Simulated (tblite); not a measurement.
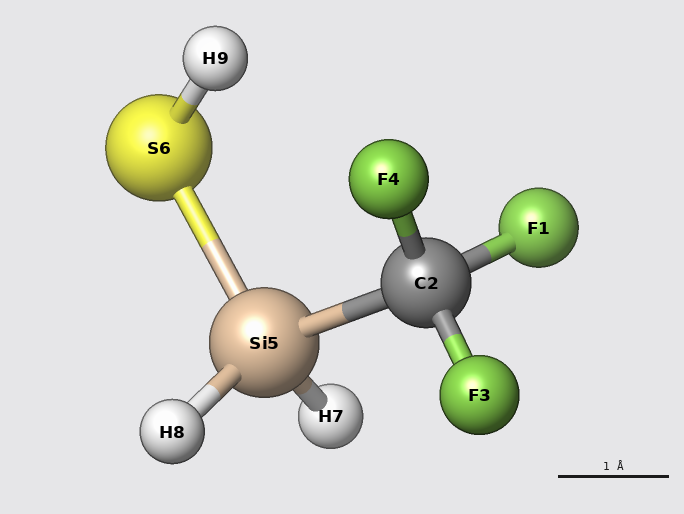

Orthographic view with a scale bar. The geometry was computed by an optimisation with GFN2-xTB. A GFN2-xTB frequency run at this geometry shows a minimum.

Write Cartesian coordinates in Å in the frame of the picture: x to the right, y up, z towards the viewer, origin at the mean of the atomic positions.

```xyz
9
CH3F3SSi
F    1.91   0.44  -0.10
C    0.88  -0.06   0.60
F    1.37  -1.09   1.31
F    0.53   0.89   1.50
Si  -0.61  -0.61  -0.53
S   -1.57   1.17  -1.17
H    0.00  -1.29  -1.67
H   -1.45  -1.43   0.33
H   -1.06   1.99  -0.27
```

The GFN2-xTB harmonic vibrations run behind this (9 atoms in its input) took 0.36 s of wall time on one thread of Arm Neoverse N1, with a peak memory of 0.18 GiB. The host was shared, so the time is rough.
